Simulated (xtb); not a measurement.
**Geometry relaxation, with input and output: C$_{2}$H$_{8}$BClSi (part 1 of 4)**

- system: C$_{2}$H$_{8}$BClSi
- method: GFN2-xTB (xtb 6.7.1)

The geometry comes from this level: GFN2-xTB.

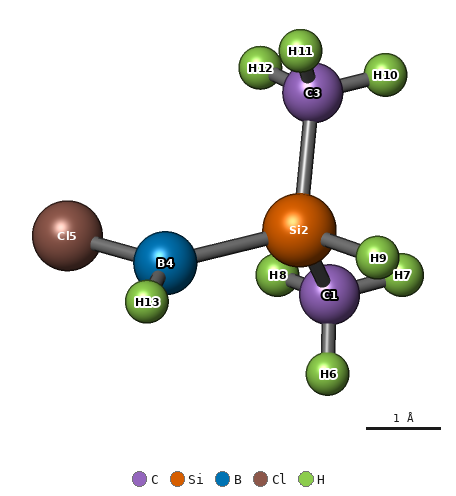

Figure 1. The structure as given in the input (ball-and-stick view, seen at a tilt; atoms are numbered from 1 in the order of the input). Bond lengths as drawn: B–Cl 1.70 Å, B–H 1.18 Å, B–Si 1.98 Å, C–H 1.09 Å, C–Si 1.91 Å and H–Si 1.48 Å.

Input file (input.xyz)
```
13

C     -1.41767000     0.50063000     0.85602000
Si     0.30957000     0.49092000     0.03548000
C      1.17859000    -1.11703000     0.59681000
B      0.16269000     0.57376000    -1.94055000
Cl    -0.66543000    -0.64402000    -2.78171000
H     -1.96035000     1.41412000     0.62980000
H     -1.34227000     0.42272000     1.93608000
H     -2.02080000    -0.33336000     0.50722000
H      1.06764000     1.61222000     0.63398000
H      1.23325000    -1.17959000     1.67904000
H      2.19315000    -1.17583000     0.21279000
H      0.64356000    -1.99431000     0.24314000
H      0.61809000     1.42978000    -2.60809000
```

Hardware: 1 thread of Intel Xeon (Sapphire Rapids), 16 GiB of memory available, shared host.

Launch command:
```bash
xtb --ohess vtight --gfn 2 -- input.xyz > out.txt
```

What the program printed
```
* xtb version 6.7.1
   ID    Z sym.   atoms
    1    6 C      1, 3
    2   14 Si     2
    3    5 B      4
    4   17 Cl     5
    5    1 H      6-13

           -------------------------------------------------
          |                Calculation Setup                |
           -------------------------------------------------

          program call               : xtb --ohess vtight --gfn 2 -- input.xyz
          coordinate file            : input.xyz
          omp threads                :                     1

           -------------------------------------------------
          |                 G F N 2 - x T B                 |
           -------------------------------------------------

      * Hamiltonian:
        H0-scaling (s, p, d)           1.850000    2.230000    2.230000
        zeta-weighting                 0.500000
      * Dispersion:
        s8                             2.700000
        a1                             0.520000
        a2                             5.000000
        s9                             5.000000
      * Repulsion:
        kExp                           1.500000    1.000000
        rExp                           1.000000
      * Coulomb:
        alpha                          2.000000
        third order                    shell-resolved
        anisotropic                    true
        a3                             3.000000
        a5                             4.000000
        cn-shift                       1.200000
        cn-exp                         4.000000
        max-rad                        5.000000

          ...................................................
          :                      SETUP                      :
          :.................................................:
          :  # basis functions                  40          :
          :  # atomic orbitals                  38          :
          :  # shells                           20          :
          :  # electrons                        30          :
          :  max. iterations                   250          :
          :  Hamiltonian                  GFN2-xTB          :
          :  restarted?                      false          :
          :  GBSA solvation                  false          :
          :  PC potential                    false          :
          :  electronic temp.          300.0000000     K    :
          :  accuracy                    1.0000000          :
          :  -> integral cutoff          0.2500000E+02      :
          :  -> integral neglect         0.1000000E-07      :
          :  -> SCF convergence          0.1000000E-05 Eh   :
          :  -> wf. convergence          0.1000000E-03 e    :
          :  Broyden damping             0.4000000          :
          :  net charge                          0          :
          :  unpaired electrons                  0          :
          ...................................................

 iter      E             dE          RMSdq      gap      omega  full diag
   1    -15.8108851 -0.158109E+02  0.757E+00    3.54       0.0  T
   2    -15.9643382 -0.153453E+00  0.536E+00    1.76       1.0  T
   3    -16.0121519 -0.478136E-01  0.301E+00    2.73       1.0  T
   4    -16.0109607  0.119118E-02  0.228E+00    2.19       1.0  T
   5    -16.0322028 -0.212421E-01  0.959E-01    2.48       1.0  T
   6    -16.0335328 -0.133007E-02  0.309E-01    2.57       1.0  T
   7    -16.0335627 -0.298490E-04  0.281E-01    2.54       1.0  T
   8    -16.0338230 -0.260328E-03  0.452E-02    2.57       1.0  T
   9    -16.0338217  0.127888E-05  0.359E-02    2.57       1.0  T
  10    -16.0338251 -0.332689E-05  0.170E-02    2.58       1.6  T
  11    -16.0338266 -0.155650E-05  0.600E-03    2.57       4.6  T
  12    -16.0338268 -0.144735E-06  0.391E-03    2.57       7.1  T
  13    -16.0338268 -0.186428E-07  0.221E-03    2.57      12.5  T
  14    -16.0338268 -0.225799E-07  0.551E-04    2.57      50.3  T
  15    -16.0338268 -0.100802E-08  0.359E-04    2.57      77.2  T

   *** convergence criteria satisfied after 15 iterations ***

         #    Occupation            Energy/Eh            Energy/eV
      -------------------------------------------------------------
         1        2.0000           -1.0479686             -28.5167
       ...           ...                  ...                  ...
         9        2.0000           -0.4604705             -12.5300
        10        2.0000           -0.4592149             -12.4959
        11        2.0000           -0.4494094             -12.2291
        12        2.0000           -0.4358528             -11.8602
        13        2.0000           -0.4086295             -11.1194
        14        2.0000           -0.3980045             -10.8303
        15        2.0000           -0.3717783             -10.1166 (HOMO)
        16                         -0.2772751              -7.5450 (LUMO)
        17                         -0.1571786              -4.2770
        18                         -0.1416163              -3.8536
        19                         -0.1239869              -3.3739
        20                         -0.0469835              -1.2785
       ...                                ...                  ...
        38                          0.6877643              18.7150
      -------------------------------------------------------------
                  HL-Gap            0.0945031 Eh            2.5716 eV
             Fermi-level           -0.3245267 Eh           -8.8308 eV

 SCC (total)                   0 d,  0 h,  0 min,  0.008 sec
 SCC setup                      ...        0 min,  0.000 sec (  1.111%)
 Dispersion                     ...        0 min,  0.000 sec (  0.614%)
 classical contributions        ...        0 min,  0.000 sec (  0.267%)
 integral evaluation            ...        0 min,  0.001 sec ( 14.004%)
 iterations                     ...        0 min,  0.004 sec ( 54.960%)
 molecular gradient             ...        0 min,  0.002 sec ( 28.102%)
 printout                       ...        0 min,  0.000 sec (  0.815%)

         :::::::::::::::::::::::::::::::::::::::::::::::::::::
         ::                     SUMMARY                     ::
         :::::::::::::::::::::::::::::::::::::::::::::::::::::
         :: total energy             -15.872652253875 Eh    ::
         :: gradient norm              0.000361343023 Eh/a0 ::
         :: HOMO-LUMO gap              2.571561314542 eV    ::
         ::.................................................::
         :: SCC energy               -16.033797920581 Eh    ::
         :: -> isotropic ES            0.036301679276 Eh    ::
         :: -> anisotropic ES          0.004054507342 Eh    ::
         :: -> anisotropic XC          0.003674696069 Eh    ::
         :: -> dispersion             -0.008038228500 Eh    ::
         :: repulsion energy           0.161145666705 Eh    ::
         :: add. restraining           0.000000000000 Eh    ::
         :: total charge               0.000000000000 e     ::
         :::::::::::::::::::::::::::::::::::::::::::::::::::::

      -----------------------------------------------------------
     |                   =====================                   |
     |                        A N C O P T                        |
     |                   =====================                   |
     |               Approximate Normal Coordinate               |
     |                Rational Function Optimizer                |
      -----------------------------------------------------------
      -----------------------------------------------------------
     |                   =====================                   |
     |                        A N C O P T                        |
     |                   =====================                   |
     |               Approximate Normal Coordinate               |
     |                Rational Function Optimizer                |
      -----------------------------------------------------------

          ...................................................
          :                      SETUP                      :
          :.................................................:
          :   optimization level         verytight          :
          :   max. optcycles                   260          :
          :   ANC micro-cycles                  20          :
          :   degrees of freedom                33          :
          :.................................................:
          :   RF solver                   davidson          :
          :   write xtbopt.log                true          :
          :   linear?                        false          :
          :   energy convergence         0.1000000E-06 Eh   :
          :   grad. convergence          0.2000000E-03 Eh/α :
          :   maxmium RF displ.          1.0000000          :
          :   Hlow (freq-cutoff)         0.1000000E-01      :
          :   Hmax (freq-cutoff)         5.0000000          :
          :   S6 in model hess.         20.0000000          :
          ...................................................

generating ANC from exact Hessian ...
Using Lindh-Hessian (1995)
 Shifting diagonal of input Hessian by    8.6683162284364925E-003
 Lowest  eigenvalues of input Hessian
    0.000000    0.000000    0.000000    0.000000    0.000000    0.000000
    0.010000    0.010410    0.011772    0.012714    0.012800    0.013653
    0.019375    0.021702    0.022522    0.032096    0.041283    0.041849
 Highest eigenvalues
    0.930961    1.081514    1.085102    1.085917    1.088999    1.264662

........................................................................
.............................. CYCLE    1 ..............................
........................................................................

 iter      E             dE          RMSdq      gap      omega  full diag
   1    -16.0338268 -0.160338E+02  0.167E-04    2.57       0.0  T
   2    -16.0338268 -0.289440E-10  0.106E-04    2.57     262.3  T
   3    -16.0338268 -0.112834E-10  0.104E-04    2.57     266.6  T
     SCC iter.                  ...        0 min,  0.001 sec
     gradient                   ...        0 min,  0.002 sec
 * total energy  :   -15.8726523 Eh     change       -0.7472742E-09 Eh
   gradient norm :     0.0003616 Eh/α   predicted     0.0000000E+00 (-100.00%)
   displ. norm   :     0.0121108 α      lambda       -0.1083866E-05
   maximum displ.:     0.0091877 α      in ANC's #5, #3, #15, ...

........................................................................
.............................. CYCLE    2 ..............................
........................................................................

 iter      E             dE          RMSdq      gap      omega  full diag
   1    -16.0338250 -0.160338E+02  0.993E-03    2.57       0.0  T
   2    -16.0338250 -0.336304E-08  0.616E-03    2.57       4.5  T
   3    -16.0338250  0.308638E-08  0.939E-04    2.57      29.5  T
   4    -16.0338250 -0.442655E-08  0.407E-04    2.57      68.1  T
     SCC iter.                  ...        0 min,  0.001 sec
     gradient                   ...        0 min,  0.002 sec
 * total energy  :   -15.8726534 Eh     change       -0.1192352E-05 Eh
   gradient norm :     0.0001574 Eh/α   predicted    -0.5414360E-06 ( -54.59%)
   displ. norm   :     0.0226562 α      lambda       -0.1318063E-05
   maximum displ.:     0.0171963 α      in ANC's #5, #3, #14, ...

........................................................................
.............................. CYCLE    3 ..............................
........................................................................

 iter      E             dE          RMSdq      gap      omega  full diag
   1    -16.0338197 -0.160338E+02  0.156E-02    2.57       0.0  T
   2    -16.0338197 -0.849539E-08  0.964E-03    2.57       2.9  T
   3    -16.0338197 -0.221788E-08  0.140E-03    2.57      19.8  T
   4    -16.0338197 -0.110402E-08  0.831E-04    2.57      33.4  T
   5    -16.0338197  0.111800E-09  0.341E-04    2.57      81.3  T
     SCC iter.                  ...        0 min,  0.002 sec
     gradient                   ...        0 min,  0.002 sec
 * total energy  :   -15.8726547 Eh     change       -0.1288947E-05 Eh
   gradient norm :     0.0003517 Eh/α   predicted    -0.6602236E-06 ( -48.78%)
   displ. norm   :     0.0285934 α      lambda       -0.1725232E-05
   maximum displ.:     0.0207179 α      in ANC's #5, #3, #7, ...

........................................................................
.............................. CYCLE    4 ..............................
........................................................................

 iter      E             dE          RMSdq      gap      omega  full diag
   1    -16.0337996 -0.160338E+02  0.254E-02    2.57       0.0  T
   2    -16.0337996 -0.303723E-07  0.158E-02    2.57       1.8  T
   3    -16.0337996 -0.673209E-08  0.285E-03    2.57       9.7  T
   4    -16.0337996 -0.498085E-08  0.164E-03    2.57      16.9  T
   5    -16.0337996  0.106763E-08  0.797E-04    2.57      34.8  T
   6    -16.0337996 -0.200507E-08  0.404E-04    2.57      68.6  T
     SCC iter.                  ...        0 min,  0.002 sec
     gradient                   ...        0 min,  0.002 sec
 * total energy  :   -15.8726554 Eh     change       -0.6667349E-06 Eh
   gradient norm :     0.0005427 Eh/α   predicted    -0.8616332E-06 (  29.23%)
   displ. norm   :     0.0133476 α      lambda       -0.1399275E-05
   maximum displ.:     0.0097837 α      in ANC's #5, #3, #6, ...

........................................................................
.............................. CYCLE    5 ..............................
........................................................................

 iter      E             dE          RMSdq      gap      omega  full diag
   1    -16.0338061 -0.160338E+02  0.145E-02    2.57       0.0  T
   2    -16.0338061 -0.971552E-08  0.911E-03    2.57       3.0  T
   3    -16.0338061  0.107292E-08  0.177E-03    2.57      15.7  T
   4    -16.0338061 -0.541626E-08  0.102E-03    2.57      27.3  T
   5    -16.0338061  0.132223E-08  0.730E-04    2.57      38.0  T
   6    -16.0338061 -0.155646E-08  0.216E-04    2.57     128.2  T
     SCC iter.                  ...        0 min,  0.002 sec
     gradient                   ...        0 min,  0.002 sec
 * total energy  :   -15.8726567 Eh     change       -0.1315000E-05 Eh
   gradient norm :     0.0002282 Eh/α   predicted    -0.7002093E-06 ( -46.75%)
   displ. norm   :     0.0145221 α      lambda       -0.5808678E-06
   maximum displ.:     0.0108493 α      in ANC's #5, #6, #3, ...

........................................................................
.............................. CYCLE    6 ..............................
........................................................................

 iter      E             dE          RMSdq      gap      omega  full diag
   1    -16.0338264 -0.160338E+02  0.807E-03    2.57       0.0  T
   2    -16.0338264 -0.293503E-08  0.501E-03    2.57       5.5  T
   3    -16.0338264 -0.865747E-09  0.867E-04    2.57      32.0  T
   4    -16.0338264 -0.351427E-09  0.551E-04    2.57      50.3  T
     SCC iter.                  ...        0 min,  0.001 sec
     gradient                   ...        0 min,  0.002 sec
 * total energy  :   -15.8726573 Eh     change       -0.6102827E-06 Eh
   gradient norm :     0.0001441 Eh/α   predicted    -0.2900352E-06 ( -52.48%)
   displ. norm   :     0.0141923 α      lambda       -0.3393587E-06
   maximum displ.:     0.0108060 α      in ANC's #5, #6, #3, ...
```

The xtb run behind this (13 atoms in its input) needed 0.51 s on one thread of Intel Xeon Platinum 8488C (Sapphire Rapids). The machine was shared, so the time is rough.
